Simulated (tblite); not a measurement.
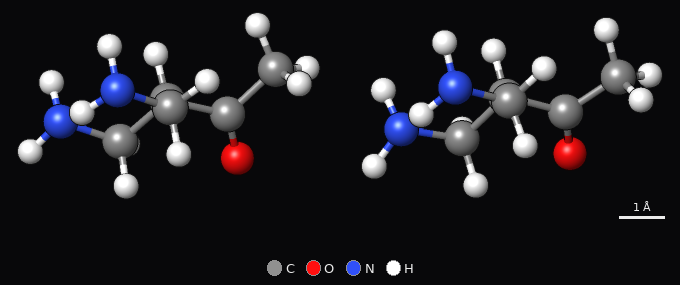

Two geometries of C₅H₁₂N₂O, drawn at one scale. One is the start of a relaxation, the other its converged end. The picture is a ball-and-stick view, seen from a free direction.

Method: GFN2-xTB geometry optimisation, gas phase (tblite). 

Which geometry has the lower energy?

Answer. The left one is the relaxed one. After 104 geometry steps the energy has fallen by 13.8 kcal/mol. The largest moves after the best rigid fit, 0.40 Å, are those of H atoms. Largest moves by element: H 0.40 Å, O 0.23 Å, C 0.21 Å, N 0.18 Å. Near-neighbour distances that change, for instance: C–C 1.476 → 1.557 Å, C–H 1.129 → 1.086 Å, H–N 1.054 → 1.016 Å, C–C 1.472 → 1.510 Å. Bond angles that change, for instance: H–N–H 114.5° → 107.1°, N–C–H 105.9° → 113.1°, C–C–H 113.6° → 108.0°.

Run time: the GFN2-xTB geometry optimisation behind this (20 atoms in its input) took 0.55 s of wall time on one thread of Arm Neoverse V2, with a peak memory of 0.18 GiB. The host was shared with other jobs, which can slow a run.
